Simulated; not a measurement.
## Single-point calculation of Zn3P

Zn3P (Pm-3m, 4 atoms in the cell), computed with DFT PBE, scalar-relativistic, plane waves, PAW, no spin polarisation.

The structure was made by swapping elements on the sites of another compound; it need not be a known phase. It belongs to a series of runs on one base structure; here: Cu3Au (L1_2) type (Pm-3m, No. 221). Figures and captions count atoms from 1; the log counts them from 0 in places.

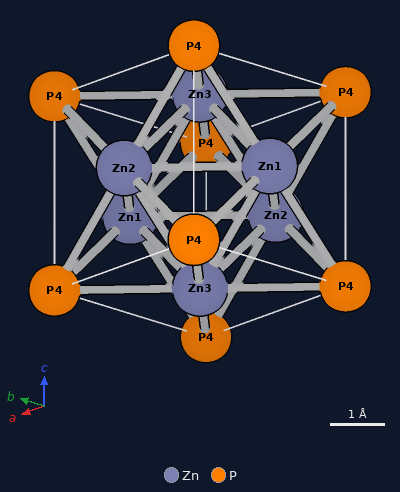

*The structure as given in the input (ball-and-stick view of the cell of the calculation, seen at an oblique angle; atoms are numbered from 1 in the order of the input).*

Near neighbours in the crystal (not all of them lie inside the picture): Zn has 4 P at 2.74 Å and 8 Zn at 2.74 Å; P has 12 Zn at 2.74 Å.

The input
```yaml
crystal:
  lattice:
    - [3.8732256922, 0.0, 0.0]
    - [0.0, 3.8732256922, 0.0]
    - [0.0, 0.0, 3.8732256922]
  atoms:
    - { symbol: Zn, position: [0.0, 0.5, 0.5] }
    - { symbol: Zn, position: [0.5, 0.0, 0.5] }
    - { symbol: Zn, position: [0.5, 0.5, 0.0] }
    - { symbol: P, position: [0.0, 0.0, 0.0] }
basis:
  ecutwfc: 420
kpoints:
  mp_grid: { grid: [6, 6, 6] }
hamiltonian:
  xc: pbe
scf:
  occupations: { method: gaussian, width: 0.1 }
  lower_state_search: "off"
output:
  forces: true
  stress: true
  eigenvalues: true
```

Launch command:
```bash
dft run input.yaml --threads 1 --pin off --max-ram 2560MiB --backend cpu --events-out ev --progress --plain --runs-dir out
```

Log
```
Engine: dft, x86_64-unknown-linux-gnu
Pseudopotentials: kind: paw
Pseudopotential: Zn, paw, valence charge 12, recommended cutoff 420 eV (normal), Zn.paw
Pseudopotential: P, paw, valence charge 5, recommended cutoff 420 eV (normal), P.paw
Functional definition: PBE
  parameter kappa = 0.804
  parameter beta = 0.06672455060314922
  exchange = pbe_x(kappa = kappa, mu = beta*pi^2/3)
  correlation = pbe_c(beta = beta)
Crystal: 4 atoms, lattice volume = 58.106 Å³
Basis set: ecut = 420 eV, 1141 PW (Γ), exchange–correlation on 54×54×54 points (8 copies of the dense FFT grid, shifted against one another)
Bands: 25, of which v1, the nominal top of the filled ones, is band 21 counted from 1 (20 counted from 0)
Symmetry: 48 space group operations
Space group: Pm-3m (ITA 221), of the structure as read, at distance tolerance 3.9e-5 Å
k-points: 20 of 216
Non-local potential: Zn, projectors of the file, l = 0: 2, l = 1: 2, l = 2: 3, l = 3: 1
Non-local potential: P, projectors of the file, l = 0: 2, l = 1: 2, l = 2: 2
PAW form: soft (Blöchl's): semilocal exchange-correlation on the pseudo side does not see the compensation charge
PAW one-centre angular grid: Zn, 590 points (default); XC on 64 Gauss nodes
PAW one-centre angular grid: P, 110 points (default); XC on 64 Gauss nodes
Initial density: superposition of atomic densities (neutral atoms: chi_scale 0, normalization atom), corrected by the library's trained network
Initial wavefunctions: pseudopotential atomic-orbital guess
Functional: x = pbe(κ = 0.804, μ = 0.2195149727645171), c = pbe(β = 0.06672455060314922)
SCF iter   1: F=—  HF=-10712.025907 eV  |F-HF|=—  |Δ(HF+E_count)|=         —  Δρ=1.85e-3  dr2=2.75e-3  ethr=1.77e-3  ⟨swp⟩=6.1  Hψ=2210  notcnv=0
preconditioner: auto → Kerker (q_TF=auto, 2.574 Å⁻¹)  [metal: Δε(μ)=0.039 eV  Ē_g=10.116 eV  σ=0.100 eV  W_gap=0.21  n_scr=18 (ndim 8)  ℏωp=31.2 eV  f_vac=0.000  D(μ)=1.87/eV (n_scr^D=18)]
SCF iter   2: F=—  HF=-10712.026545 eV  |F-HF|=—  |Δ(HF+E_count)|=   6.39e-4  Δρ=8.35e-4  dr2=6.74e-4  ethr=6.70e-6  ⟨swp⟩=2.1  Hψ=1034  notcnv=0
SCF iter   3: F=—  HF=-10712.026425 eV  |F-HF|=—  |Δ(HF+E_count)|=   1.20e-4  Δρ=5.54e-4  dr2=3.20e-4  ethr=1.64e-6  ⟨swp⟩=2.0  Hψ=818  notcnv=0  defer=1
SCF iter   4: F=—  HF=-10712.026362 eV  |F-HF|=—  |Δ(HF+E_count)|=   6.37e-5  Δρ=1.52e-4  dr2=1.03e-5  ethr=7.81e-7  ⟨swp⟩=2.4  Hψ=840  notcnv=0
SCF iter   5: F=—  HF=-10712.026350 eV  |F-HF|=—  |Δ(HF+E_count)|=   1.20e-5  Δρ=7.80e-5  dr2=5.79e-6  ethr=2.51e-8  ⟨swp⟩=2.0  Hψ=902  notcnv=0
SCF iter   6: F=—  HF=-10712.026348 eV  |F-HF|=—  |Δ(HF+E_count)|=   1.93e-6  Δρ=1.36e-5  dr2=1.41e-7  ethr=1.41e-8  ⟨swp⟩=2.6  Hψ=896  notcnv=0
SCF iter   7: F=-10712.026348 eV  HF=-10712.026348 eV  |F-HF|=1.18e-8  |Δ(HF+E_count)|=  2.15e-10  Δρ=8.60e-6  dr2=2.53e-8  ethr=2.44e-10  ⟨swp⟩=7.3  Hψ=2256  notcnv=0
SCF 1 converged in 7 iterations: F = -10712.026348 eV  dr2 = 2.53e-8
  greatest PAW one-centre occupation: 0.984 electrons in one spin orbital (limit 2), on the Zn atom at site 2 (counted from 0), in its partial waves of l = 2
```

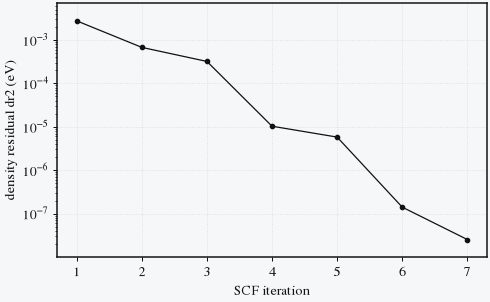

*Convergence of the self-consistent field: density residual dr2 against the SCF iteration.*

The residual falls at every step.

```
SCF converged after 7 iterations
Free energy (F): -10712.026348 eV
Harris-Foulkes:  -10712.026348 eV  (|F-HF|=1.18e-8)
Internal energy: -10712.017337 eV  (E = F + TS)
E sigma→0 (E₀):  -10712.021842 eV
Entropy (-TS):   -0.009011 eV (-2.253 meV/atom)
Fermi energy:    11.599202 eV
--- Per-component energies (eV) ---
  E_band       = 192.433295
  E_kinetic    = 464.422983
  E_local      = -4842.554866  (includes V_loc(G=0)·N_el)
  E_nonlocal   = 1869.448022
  E_hartree    = 2053.791947
  E_xc         = -474.997502
  E_vxc        = -219.237632  (∫ρ·V_xc dr)
  E_paw        = -6046.446543  (= ΣΔE_a)
  E_vpaw       = -1187.220674  (= ΣTr[D̂ρ^β])
  E_aug_tail   = -0.001017  (compensation charges beyond the density's cutoff)
  E_ewald      = -3735.680360
  E_smearing   = -0.009011  (= −TS)
  E_closure    = 0.000000  (closes the sum)
  Σ components = -10712.026348   (vs F -10712.026348, Δ=0.00e0)
--- Forces (eV/Å), atoms counted from 1 ---
  atom   1  Zn     0.00000000    -0.00000000    -0.00000000
  atom   2  Zn     0.00000000    -0.00000000     0.00000000
  atom   3  Zn     0.00000000    -0.00000000    -0.00000000
  atom   4  P     -0.00000000     0.00000000    -0.00000000
  max |Σ_I F_I| component: 3.98e-29 eV/Å
--- Stress (GPa, compression-positive) ---
        5.827905       0.000000       0.000000
       -0.000000       5.827905       0.000000
       -0.000000       0.000000       5.827905
  P = ⅓ Tr σ = 5.8279 GPa (58.279 kbar)
--- Band table (eV; the first three rows and the last of 20) ---
  k-point 0: bands = ["-1.5268", "2.9833", "3.4676", "3.4676", "3.4676", "3.5623", "3.5623", "4.2200", "4.2200", "4.2200", "4.4623", "4.4623", "4.6357", "4.7274", "4.7274", "4.7274", "8.1452", "8.1452", "8.1452", "8.1746", "12.4384", "12.4384", "16.2917", "16.2917", "16.2917"]
  k-point 1: bands = ["-1.3031", "3.0526", "3.4927", "3.5052", "3.5052", "3.5245", "3.6392", "4.1776", "4.1776", "4.1962", "4.4075", "4.4634", "4.5936", "4.6073", "4.6073", "4.7275", "6.1538", "8.5145", "8.5145", "9.3626", "12.6295", "13.5658", "15.5889", "15.5889", "15.7568"]
  k-point 2: bands = ["-0.7160", "2.9676", "3.4010", "3.5487", "3.6020", "3.6020", "3.8259", "4.0861", "4.0861", "4.1428", "4.2781", "4.3844", "4.3844", "4.4422", "4.5014", "4.6517", "4.7277", "9.4082", "9.4082", "9.8589", "13.2239", "13.4847", "13.9312", "13.9312", "16.1945"]
  k-point 19: bands = ["0.6472", "3.3772", "3.3772", "3.3772", "3.9165", "3.9165", "3.9165", "4.2339", "4.2339", "4.2339", "4.3395", "4.3395", "4.6499", "4.6499", "4.6499", "5.1929", "6.2939", "6.2939", "6.2939", "8.4338", "9.5464", "9.5464", "9.5464", "20.2614", "20.2614"]
```

Summary

- outcome: converged
- space group (tolerance 0.01 Å): Pm-3m (221)
- electrons treated: 41
- free energy: −10712.0263 eV
- Fermi energy: 11.599 eV
- gap on the k-point mesh: none (metallic)
- pressure: 5.83 GPa
- largest force (length of the vector): under 0.001 eV/Å
- hardware: 1 thread of Intel Xeon @ 2.50GHz (Skylake/Cascade Lake), 192 GiB of memory available, shared host
- wall time: 2.7 s
- peak memory: 0.39 GiB

Remarks

The cell is under a pressure of 5.8 GPa at this level, so it is not at its equilibrium volume.
